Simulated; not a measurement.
## Stretching the linear Ti chain, moments started antiparallel

Wanted: energy, moment and open channels of the linear Ti chain, moments started antiparallel from 12 % compression to 30 % stretch.

Calculated with an electronic-structure code; DFT PBE, plane waves, PAW; relaxation of a chain's period, in the first sound run; inputs show where later runs differ.

In doubt: warnings of the run leave room for a lower electronic state, so energies may not be the lowest and differences between runs may mislead.

## Step 1: The structure

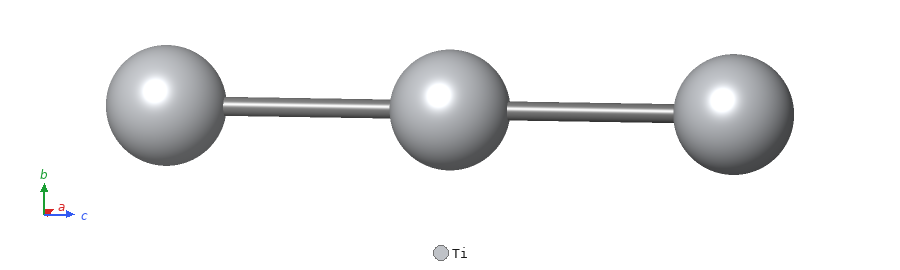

The starting structure, seen from the side, with the c axis across the page (titanium light grey). Some periodic images of atoms are drawn too.

The cell holds 2 atoms: 2 Ti. Cell: a = 7.500 Å, b = 7.500 Å, c = 6.080 Å, α = 90.0°, β = 90.0°, γ = 90.0°. Vacuum lies along a and b. The structure's axis is c.

## Step 2: The relaxed wire

Band widths follow the bond lengths, so the chain is relaxed first. The atoms and the third cell vector are free; the box across stays fixed as vacuum. Moments are seeded so that a magnetic state can form if it lies lower. A Fermi-Dirac smearing is set since the result may be a metal. The pressure printed is a third of the stress's trace over the whole box, vacuum included; only the stress along the axis is relaxed.

Contents of input.yaml:

```yaml
crystal:
  lattice:
    - [7.5, 0.0, 0.0]
    - [0.0, 7.5, 0.0]
    - [0.0, 0.0, 6.08]
  atoms:
    - { symbol: Ti, position: [0.5, 0.5, 0.0], spin: 2.0 }
    - { symbol: Ti, position: [0.5, 0.5, 0.5], spin: -2.0 }
magnetization:
  spin_polarized: true
kpoints:
  mp_grid: { grid: [1, 1, 14] }
scf:
  occupations: { method: fermi_dirac, width: 0.05 }
hamiltonian:
  xc: pbe
relax:
  cell: { fix: [a, b, alpha, beta, gamma] }
  max_steps: 60
```

On the command line:

```sh
> dft run input.yaml --threads 4 --pin off --max-ram 8192MiB --backend cpu --events-out ev --progress --plain --runs-dir out
```

Numbers of over 12 decimals in the logs are rounded to 6 here.

Log:

```text
Engine: dft, aarch64-unknown-linux-gnu
Pseudopotentials: kind: paw
Pseudopotential: Ti, paw, valence charge 12, recommended cutoff 420 eV (normal), Ti.paw
Functional definition: PBE
  parameter kappa = 0.804
  parameter beta = 0.066725
  exchange = pbe_x(kappa = kappa, mu = beta*pi^2/3)
  correlation = pbe_c(beta = beta)
Crystal: 2 atoms, lattice volume = 342.000 Å³
Basis set: ecut = 420 eV, 6669 PW (Γ), exchange–correlation on 108×108×90 points (8 copies of the dense FFT grid, shifted against one another)
Bands: 18, of which v1, the nominal top of the filled ones, is band 12 counted from 1 (11 counted from 0)
Symmetry: 16 space group operations
Space group: P4/mmm (ITA 123), of the structure as read, at distance tolerance 7.0e-5 Å
Magnetic group: BNS 123.348 (UNI 1008), of the structure as read, at distance tolerance 7.0e-5 Å
k-points: 8 of 14
Non-local potential: Ti, projectors of the file, l = 0: 3, l = 1: 2, l = 2: 3, l = 3: 1
PAW form: soft (Blöchl's): semilocal exchange-correlation on the pseudo side does not see the compensation charge
PAW one-centre angular grid: Ti, 590 points (default); XC on 64 Gauss nodes
Initial density: superposition of atomic densities (neutral atoms: chi_scale 0, normalization atom)
Starting moments: Σ|m| = 4 μB on 2 of 2 sites
Starting magnetic order: antiferromagnet; a translation exchanges its spin sublattices: spin-degenerate at every k-point
Initial wavefunctions: pseudopotential atomic-orbital guess
Functional: x = pbe(κ = 0.804, μ = 0.219515), c = pbe(β = 0.066725)
the translation (0, 0, 0.5) carries every atom to within crystal.symmetry.tolerance of an atom of its element with the starting moment reversed, but both spin channels are solved: the dense FFT box has an odd point count along it
SCF iter   1: F=—  HF=-4990.358845 eV  |F-HF|=—  |Δ(HF+E_count)|=         —  Δρ=1.30e-2 (↑1.30e-2 ↓1.30e-2)  dr2=2.84e0  dr2_m=1.14e-1  M=-0.000 μB ∫|m|=4.117 μB  β_m=0.30  ethr=3.10e-3  ⟨swp⟩=6.0  Hψ=1336  notcnv=0
Mixer restart at iter 1: flushing history
preconditioner: auto → LDOS  [metal: Δε(μ)=0.033 eV  Ē_g=1.539 eV  σ=0.050 eV  W_gap=0.16  n_scr=30 (ndim 8)  ℏωp=5.7 eV  f_vac=0.556  D(μ)=29.19/eV (n_scr^D=346)]
spin=Collinear: LDOS preconditioning applied to the charge; magnetization (m = ρ↑ − ρ↓) channel mixes plain (no charge-response kernel on spin).
SCF iter   2: F=—  HF=-4990.606074 eV  |F-HF|=—  |Δ(HF+E_count)|=   2.47e-1  Δρ=1.02e-2 (↑1.02e-2 ↓1.02e-2)  dr2=1.43e0  dr2_m=1.04e-1  M=-0.000 μB ∫|m|=4.154 μB  β_m=0.65  ethr=3.10e-3  ⟨swp⟩=2.6  Hψ=560  notcnv=0
SCF iter   3: F=—  HF=-4991.116868 eV  |F-HF|=—  |Δ(HF+E_count)|=   5.11e-1  Δρ=3.14e-3 (↑3.13e-3 ↓3.14e-3)  dr2=7.53e-2  dr2_m=1.07e-2  M=-0.001 μB ∫|m|=4.380 μB  β_m=0.69  ethr=3.10e-3  ⟨swp⟩=3.3  Hψ=719  notcnv=0
SCF iter   4: F=—  HF=-4991.181754 eV  |F-HF|=—  |Δ(HF+E_count)|=         —  Δρ=1.40e-3 (↑1.40e-3 ↓1.39e-3)  dr2=2.14e-2  dr2_m=3.02e-3  M=-0.001 μB ∫|m|=4.452 μB  β_m=0.69  ethr=3.14e-4  ⟨swp⟩=2.8  Hψ=572  notcnv=0
Mixer restart at iter 4: flushing history
SCF iter   5: F=—  HF=-4991.195582 eV  |F-HF|=—  |Δ(HF+E_count)|=   1.38e-2  Δρ=7.10e-4 (↑7.02e-4 ↓7.10e-4)  dr2=6.75e-3  dr2_m=5.97e-4  M=-0.002 μB ∫|m|=4.471 μB  β_m=0.85  ethr=8.92e-5  ⟨swp⟩=2.0  Hψ=448  notcnv=0
SCF iter   6: F=—  HF=-4991.202945 eV  |F-HF|=—  |Δ(HF+E_count)|=   7.36e-3  Δρ=2.46e-4 (↑2.46e-4 ↓2.05e-4)  dr2=3.99e-4  dr2_m=6.15e-5  M=0.001 μB ∫|m|=4.496 μB  β_m=0.92  ethr=2.81e-5  ⟨swp⟩=2.0  Hψ=536  notcnv=0
SCF iter   7: F=—  HF=-4991.203319 eV  |F-HF|=—  |Δ(HF+E_count)|=   3.74e-4  Δρ=1.81e-4 (↑1.81e-4 ↓1.09e-4)  dr2=6.88e-5  dr2_m=4.72e-5  M=-0.001 μB ∫|m|=4.492 μB  β_m=0.96  ethr=1.66e-6  ⟨swp⟩=2.0  Hψ=467  notcnv=0
SCF iter   8: F=—  HF=-4991.203342 eV  |F-HF|=—  |Δ(HF+E_count)|=   2.35e-5  Δρ=4.03e-5 (↑1.41e-5 ↓4.03e-5)  dr2=6.40e-6  dr2_m=1.52e-6  M=0.001 μB ∫|m|=4.491 μB  β_m=0.98  ethr=2.87e-7  ⟨swp⟩=2.0  Hψ=490  notcnv=0
SCF iter   9: F=—  HF=-4991.203348 eV  |F-HF|=—  |Δ(HF+E_count)|=   5.41e-6  Δρ=2.24e-5 (↑1.71e-5 ↓2.24e-5)  dr2=4.28e-6  dr2_m=5.01e-7  M=-0.000 μB ∫|m|=4.491 μB  β_m=0.88  ethr=2.67e-8  ⟨swp⟩=2.4  Hψ=526  notcnv=0
SCF iter  10: F=—  HF=-4991.203348 eV  |F-HF|=—  |Δ(HF+E_count)|=   5.36e-7  Δρ=8.01e-6 (↑7.46e-6 ↓8.01e-6)  dr2=5.02e-7  dr2_m=8.21e-8  M=0.000 μB ∫|m|=4.491 μB  β_m=0.94  ethr=1.78e-8  ⟨swp⟩=2.0  Hψ=341  notcnv=0
SCF iter  11: F=—  HF=-4991.203348 eV  |F-HF|=—  |Δ(HF+E_count)|=   1.45e-7  Δρ=2.87e-6 (↑1.79e-6 ↓2.87e-6)  dr2=5.27e-8  dr2_m=7.62e-9  M=0.000 μB ∫|m|=4.491 μB  β_m=0.93  ethr=2.09e-9  ⟨swp⟩=2.1  Hψ=476  notcnv=0
SCF iter  12: F=-4991.203348 eV  HF=-4991.203348 eV  |F-HF|=7.30e-8  |Δ(HF+E_count)|=   6.34e-9  Δρ=2.99e-6 (↑2.10e-6 ↓2.99e-6)  dr2=8.63e-8  dr2_m=1.01e-8  M=-0.000 μB ∫|m|=4.491 μB  ethr=2.19e-10  ⟨swp⟩=1.9  Hψ=888  notcnv=0
SCF 1 converged in 12 iterations: F = -4991.203348 eV  dr2 = 8.63e-8
  greatest PAW one-centre occupation: 0.999 electrons in one spin orbital (limit 2), on the Ti atom at site 0 (counted from 0), in its partial waves of l = 0
relax step   1: F+E_penalty+E_count = -4991.20334835 eV  Δ(F+E_penalty+E_count) = +0.000e0 eV  max|allowed force component| = 1.893e-29 eV/Å  Δτ_max = 0.0000 Å  P = -0.639 GPa  Ω = 342.000 Å³  fix = [a, b, alpha, beta, gamma]  reactions: a -0.264, b -0.264 GPa  (12 SCF iters, dr2 threshold 1.00e-7 eV, accepted)
Crystal: 2 atoms, lattice volume = 333.178 Å³
Basis set: ecut = 420 eV, 6507 PW (Γ), exchange–correlation on 108×108×90 points (8 copies of the dense FFT grid, shifted against one another)
Initial density: handed on by an earlier stage of this run
Starting moments: Σ|m| = 4 μB on 2 of 2 sites; this step starts from the density that it was given
Initial wavefunctions: those handed on with the density
the translation (0, 0, 0.5) carries every atom to within crystal.symmetry.tolerance of an atom of its element with the starting moment reversed, but both spin channels are solved: the dense FFT box has an odd point count along it
iter 1 solved again at ethr=5.51e-5 eV; its pass at ethr=3.10e-3 eV (dr2=1.32e-2 eV) is discarded
SCF iter   1: F=—  HF=-4991.277647 eV  |F-HF|=—  |Δ(HF+E_count)|=         —  Δρ=1.82e-3 (↑1.82e-3 ↓1.82e-3)  dr2=1.45e-2  dr2_m=6.61e-3  M=0.000 μB ∫|m|=4.319 μB  β_m=0.30  ethr=5.51e-5  ⟨swp⟩=1.0  Hψ=1858  notcnv=0
preconditioner: auto → LDOS  [metal: Δε(μ)=0.104 eV  Ē_g=1.607 eV  σ=0.050 eV  W_gap=0.41  n_scr=30 (ndim 8)  ℏωp=5.8 eV  f_vac=0.595  D(μ)=11.41/eV (n_scr^D=84)]
[...]
relax step   8: F+E_penalty+E_count = -4992.22949205 eV  Δ(F+E_penalty+E_count) = -3.705e-4 eV  max|allowed force component| = 0.000e0 eV/Å  Δτ_max = 0.0000 Å  P = -0.289 GPa  Ω = 251.442 Å³  energy of the carried Pulay correction = +1.907e-3 eV  fix = [a, b, alpha, beta, gamma]  reactions: a -0.392, b -0.392 GPa  (15 SCF iters, accepted)
relax step   9: F+E_penalty+E_count = -4992.22964977 eV  Δ(F+E_penalty+E_count) = -1.577e-4 eV  max|allowed force component| = 5.049e-29 eV/Å  Δτ_max = 0.0000 Å  P = -0.262 GPa  Ω = 250.904 Å³  energy of the carried Pulay correction = +1.921e-3 eV  fix = [a, b, alpha, beta, gamma]  reactions: a -0.392, b -0.392 GPa  (13 SCF iters, accepted)
relax step  10: F+E_penalty+E_count = -4992.18949604 eV  Δ(F+E_penalty+E_count) = +4.015e-2 eV  max|allowed force component| = 0.000e0 eV/Å  Δτ_max = 0.0000 Å  P = -0.234 GPa  Ω = 250.904 Å³  fix = [a, b, alpha, beta, gamma]  reactions: a -0.418, b -0.418 GPa  stress off target by 1.33e-1 GPa on what of the cell is left free  SCF on the basis re-selected at this cell (its energy is not comparable with the rows above)  (10 SCF iters)
relax step  11: F+E_penalty+E_count = -4992.18968374 eV  Δ(F+E_penalty+E_count) = -1.877e-4 eV  max|allowed force component| = 0.000e0 eV/Å  Δτ_max = 0.0000 Å  P = -0.247 GPa  Ω = 251.181 Å³  energy of the carried Pulay correction = -8.320e-6 eV  fix = [a, b, alpha, beta, gamma]  reactions: a -0.417, b -0.417 GPa  (13 SCF iters, accepted)
relax step  12: F+E_penalty+E_count = -4992.18985357 eV  Δ(F+E_penalty+E_count) = -1.698e-4 eV  max|allowed force component| = 0.000e0 eV/Å  Δτ_max = 0.0000 Å  P = -0.278 GPa  Ω = 251.831 Å³  energy of the carried Pulay correction = -2.779e-5 eV  fix = [a, b, alpha, beta, gamma]  reactions: a -0.417, b -0.417 GPa  (14 SCF iters, accepted)
iter 1 solved again at ethr=2.02e-7 eV; its pass at ethr=3.10e-3 eV (dr2=4.85e-5 eV) is discarded
SCF iter   1: F=—  HF=-4992.189396 eV  |F-HF|=—  |Δ(HF+E_count)|=         —  Δρ=9.79e-6 (↑9.79e-6 ↓9.79e-6)  dr2=4.91e-7  dr2_m=1.15e-12  M=0.000 μB ∫|m|=0.000 μB  β_m=0.65  ethr=2.02e-7  ⟨swp⟩=3.5  Hψ=1072  notcnv=0
preconditioner: auto → LDOS  [metal: Δε(μ)=0.020 eV  Ē_g=1.868 eV  σ=0.050 eV  W_gap=0.10  n_scr=8 (ndim 8)  ℏωp=6.6 eV  f_vac=0.594  D(μ)=8.00/eV (n_scr^D=66)]
spin=Collinear: LDOS preconditioning applied to the charge; magnetization (m = ρ↑ − ρ↓) channel mixes plain (no charge-response kernel on spin).
SCF iter   2: F=—  HF=-4992.189761 eV  |F-HF|=—  |Δ(HF+E_count)|=   3.64e-4  Δρ=3.45e-6 (↑3.45e-6 ↓3.45e-6)  dr2=7.35e-8  dr2_m=1.10e-13  M=0.000 μB ∫|m|=0.000 μB  β_m=0.39  ethr=2.05e-9  ⟨swp⟩=4.1  Hψ=240  notcnv=0
SCF iter   3: F=—  HF=-4992.189784 eV  |F-HF|=—  |Δ(HF+E_count)|=   2.28e-5  Δρ=3.07e-6 (↑3.07e-6 ↓3.07e-6)  dr2=3.14e-8  dr2_m=1.05e-13  M=0.000 μB ∫|m|=0.000 μB  β_m=0.70  ethr=3.06e-10  ⟨swp⟩=3.0  Hψ=192  notcnv=0
SCF iter   4: F=—  HF=-4992.189888 eV  |F-HF|=—  |Δ(HF+E_count)|=   1.04e-4  Δρ=5.83e-7 (↑5.83e-7 ↓5.83e-7)  dr2=6.34e-10  dr2_m=1.70e-14  M=0.000 μB ∫|m|=0.000 μB  β_m=0.81  ethr=1.31e-10  ⟨swp⟩=4.0  Hψ=242  notcnv=0
SCF iter   5: F=—  HF=-4992.189887 eV  |F-HF|=—  |Δ(HF+E_count)|=   1.03e-6  Δρ=1.36e-7 (↑1.36e-7 ↓1.36e-7)  dr2=5.54e-10  dr2_m=7.55e-15  M=0.000 μB ∫|m|=0.000 μB  β_m=0.75  ethr=2.64e-12  ⟨swp⟩=4.9  Hψ=330  notcnv=0
SCF iter   6: F=—  HF=-4992.189887 eV  |F-HF|=—  |Δ(HF+E_count)|=   1.46e-8  Δρ=8.94e-8 (↑8.94e-8 ↓8.94e-8)  dr2=4.76e-10  dr2_m=6.47e-15  M=0.000 μB ∫|m|=0.000 μB  β_m=0.87  ethr=2.31e-12  ⟨swp⟩=2.0  Hψ=181  notcnv=0
SCF iter   7: F=—  HF=-4992.189887 eV  |F-HF|=—  |Δ(HF+E_count)|=   3.19e-8  Δρ=5.95e-8 (↑5.95e-8 ↓5.95e-8)  dr2=1.62e-10  dr2_m=1.03e-14  M=0.000 μB ∫|m|=0.000 μB  β_m=0.81  ethr=1.98e-12  ⟨swp⟩=2.0  Hψ=182  notcnv=0
SCF iter   8: F=—  HF=-4992.189887 eV  |F-HF|=—  |Δ(HF+E_count)|=   1.85e-9  Δρ=3.16e-8 (↑3.16e-8 ↓3.16e-8)  dr2=3.02e-11  dr2_m=3.25e-15  M=0.000 μB ∫|m|=0.000 μB  β_m=0.81  ethr=1.00e-12  ⟨swp⟩=2.0  Hψ=174  notcnv=0
SCF iter   9: F=-4992.189887 eV  HF=-4992.189887 eV  |F-HF|=5.46e-12  |Δ(HF+E_count)|=  9.19e-11  Δρ=4.07e-9 (↑4.07e-9 ↓4.07e-9)  dr2=5.05e-13  dr2_m=1.94e-16  M=0.000 μB ∫|m|=0.000 μB  ethr=1.00e-12  ⟨swp⟩=5.0  Hψ=452  notcnv=0
the starting moments were not kept: the SCF closed with an absolute magnetisation of 1.3e-7 μB, where they sum to 4 μB in size (2 sites). That is at most 0.1 of that sum. Measured as dr2_m measures the in/out step, that magnetisation stands 3.4e-15 eV from none, at or under the dr2_threshold of 2.0e-11 eV: it is no larger than a step whose dr2_m would equal this threshold.
SCF 13 converged in 9 iterations: F = -4992.189887 eV  dr2 = 5.05e-13
relax step  13: F+E_penalty+E_count = -4992.18988718 eV  Δ(F+E_penalty+E_count) = -3.361e-5 eV  max|allowed force component| = 0.000e0 eV/Å  Δτ_max = 0.0000 Å  P = -0.278 GPa  Ω = 251.831 Å³  fix = [a, b, alpha, beta, gamma]  reactions: a -0.417, b -0.417 GPa  stress off target by 3.01e-5 GPa on what of the cell is left free  SCF on the basis re-selected at this cell (its energy is not comparable with the rows above)  (9 SCF iters)
basis re-selected at this cell: Δ(F+E_penalty+E_count) = -3.361e-5 eV, ΔP = -0.000 GPa vs the last step (what re-selecting the basis moved, of the pressure what is left beyond the Pulay correction that the steps carried, after the strain that the cell walked since its last selection, with what the two solves' SCF thresholds leave and, on support functions, any second-order correction that the steps lacked; it is no measure of the basis error at this ecutwfc). This SCF's stress stands 3.01e-5 GPa from its target on what of the cell is left free (relax.cell.stress_tol is 5.00e-2 GPa) and its largest allowed force component is 0.00e0 eV/Å (relax.f_tol is 1.00e-2 eV/Å): [rest of the remark cut]
SCF converged after 9 iterations
Magnetization: 0.0000 μB (12.0000 up, 12.0000 down)
Absolute magnetization: 0.0000 μB (∫|ρ↑−ρ↓|, with the PAW one-centre terms)
Spin contamination: 0.0000 ħ² per cell (⟨S²⟩ above its minimum at these occupations)
Per-site moments (μB) at R_I (Å): [(-4.2981375255586405e-8, 0.923381), (4.2981375255586405e-8, 0.923381)]
Free energy (F): -4992.189887 eV
Harris-Foulkes:  -4992.189887 eV  (|F-HF|=5.46e-12)
Internal energy: -4992.125056 eV  (E = F + TS)
E sigma→0 (E₀):  -4992.157472 eV
Entropy (-TS):   -0.064831 eV (-32.416 meV/atom)
Fermi energy:    -1.099254 eV
--- Per-component energies (eV) ---
  E_band       = -657.574237
  E_kinetic    = 548.799892
  E_local      = -5103.362157  (includes V_loc(G=0)·N_el)
  E_nonlocal   = 26.711218
  E_hartree    = 2229.072162
  E_xc         = -189.667053
  E_vxc        = -236.681128  (∫ρ·V_xc dr)
  E_paw        = -2100.979504  (= ΣΔE_a)
  E_vpaw       = -351.186611  (= ΣTr[D̂ρ^β])
  E_aug_tail   = 0.000262  (compensation charges beyond the density's cutoff)
  E_ewald      = -402.699875
  E_smearing   = -0.064831  (= −TS)
  E_closure    = 0.000000  (closes the sum)
  Σ components = -4992.189887   (vs F -4992.189887, Δ=0.00e0)
--- Forces (eV/Å), atoms counted from 1 ---
  atom   1  Ti    -0.00000000     0.00000000     0.00000000
  atom   2  Ti     0.00000000     0.00000000     0.00000000
  max |Σ_I F_I| component: 1.62e-27 eV/Å
--- Stress (GPa, compression-positive) ---
       -0.416719       0.000000       0.000000
        0.000000      -0.416719       0.000000
        0.000000       0.000000       0.000030
  P = ⅓ Tr σ = -0.2778 GPa (-2.778 kbar)
--- Relaxed structure (11 steps of the walk, 11 accepted, 2 SCFs on fresh bases) ---
  F+E_penalty+E_count = -4992.18988718 eV   max|allowed force component| = 0.000e0 eV/Å   (the final SCF, on the basis selected at the relaxed cell)
  cell:  # Å, volume = 251.8312 Å³
    - [7.5, 0.0, 0.0]
    - [0.0, 7.5, 0.0]
    - [0.0, 0.0, 4.477000]
  atoms:
    - { symbol: Ti, position: [0.5, 0.5, 0.0] }
    - { symbol: Ti, position: [0.5, 0.5, 0.5] }
```

Wall time 36 s (4 threads of Arm Neoverse V1, shared host); peak memory 0.64 GiB; 2.2 min of CPU time.

Relaxation path:

| step | energy less that of the first step (eV) | largest force component (eV/Å) | pressure (GPa) | volume (Å³) |
| --- | --- | --- | --- | --- |
| 1 | 0.0000 | 0.0000 | -0.64 | 342.00 |
| 2 | -0.0731 | 0.0000 | -0.60 | 333.18 |
| 3 | -0.2153 | 0.0000 | -0.74 | 316.51 |
| 4 | -0.4227 | 0.0000 | -0.97 | 299.83 |
| 5 | -0.7253 | 0.0000 | -1.03 | 283.16 |
| 6 | -0.9402 | 0.0000 | -0.77 | 266.49 |
| 7 | -1.0258 | 0.0000 | -0.21 | 249.82 |
| 8 | -1.0261 | 0.0000 | -0.29 | 251.44 |
| 9 | -1.0263 | 0.0000 | -0.26 | 250.90 |
| 10* | -0.9861 | 0.0000 | -0.23 | 250.90 |
| 11 | -0.9863 | 0.0000 | -0.25 | 251.18 |
| 12 | -0.9865 | 0.0000 | -0.28 | 251.83 |
| 13* | -0.9865 | 0.0000 | -0.28 | 251.83 |

Relaxation steps marked * repeat the geometry before them on a plane-wave basis chosen anew for their cell, so energy and pressure can jump there.

The run keeps the 16 symmetry operations that it works with, so distortions that break them were not tested.

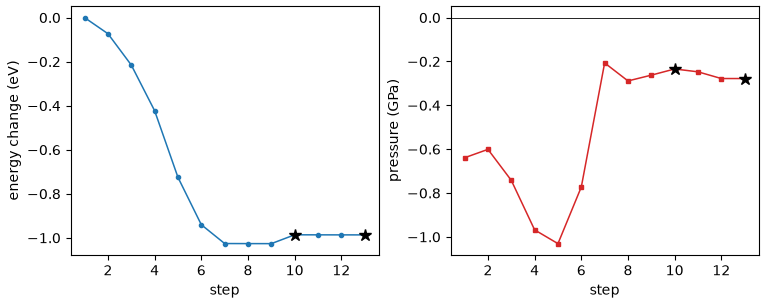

Energy and pressure along the relaxation. Stars mark steps on a basis chosen anew.

| cell as run | before | after | change |
| --- | --- | --- | --- |
| c (Å) | 6.080 | 4.477 | -26.4 % |

Final coordinates:

```cif
data_structure
_symmetry_space_group_name_H-M 'P 1'
_symmetry_Int_Tables_number 1
_cell_length_a 7.5000
_cell_length_b 7.5000
_cell_length_c 4.4770
_cell_angle_alpha 90.000
_cell_angle_beta 90.000
_cell_angle_gamma 90.000
_cell_volume 251.83
loop_
_atom_site_label
_atom_site_type_symbol
_atom_site_fract_x
_atom_site_fract_y
_atom_site_fract_z
_atom_site_occupancy
Ti1 Ti 0.50000 0.50000 0.00000 1
Ti2 Ti 0.50000 0.50000 0.50000 1
```

This step gave:

- energy at zero smearing: -4992.1575 eV
- cell length along the wire: 4.477 Å

The cell's length comes to 4.477 Å with no moment. The two atoms stand evenly on a line, so the true period is half of it. That is -26 % against the start, more than a small adjustment.

The cell shrank by 26.4 % in its periodic edges.

[end of part 1 of 3]

[Logs are printed without paths, hosts, clocks, repeated set-up lines and the standing remarks that a program may print on its own settings, such as how far it seeks lower states.]

[Hosts, paths, dates, database ids (printed as entryN), source tags and the programs' standing remarks are cut or masked in the printed files.]
